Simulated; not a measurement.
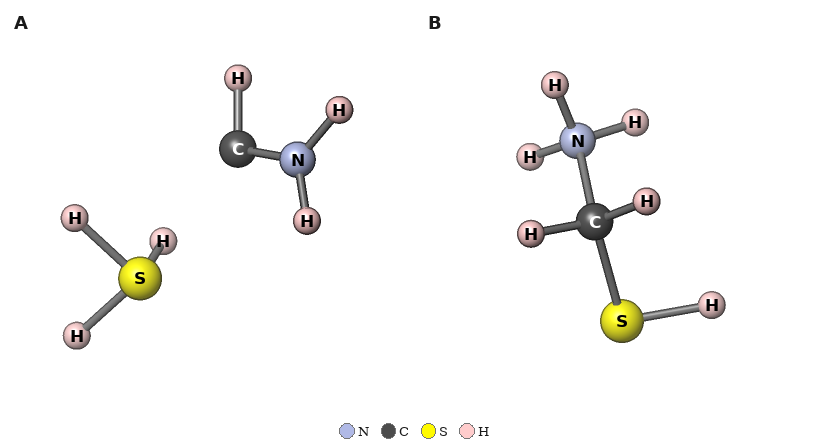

2 stationary structures of one formula. State: charge +1, singlet. Geometries: PBE-D4/def2-SVP. Electronic energies: PBE-D4/def2-SVP, without zero-point energy. No frequency run is at hand to confirm each as a minimum. Each is one conformer, not always the lowest.

Which structure is the most stable?

B is lowest; A lies 276.2 kJ/mol above it.

Time and hardware: of two timed runs behind this (inputs of 9 atoms), the shorter took 36 s of wall time and the longer 66 s, on 2 threads of Arm Neoverse N1. The hosts were shared with other jobs. The program was a development build.
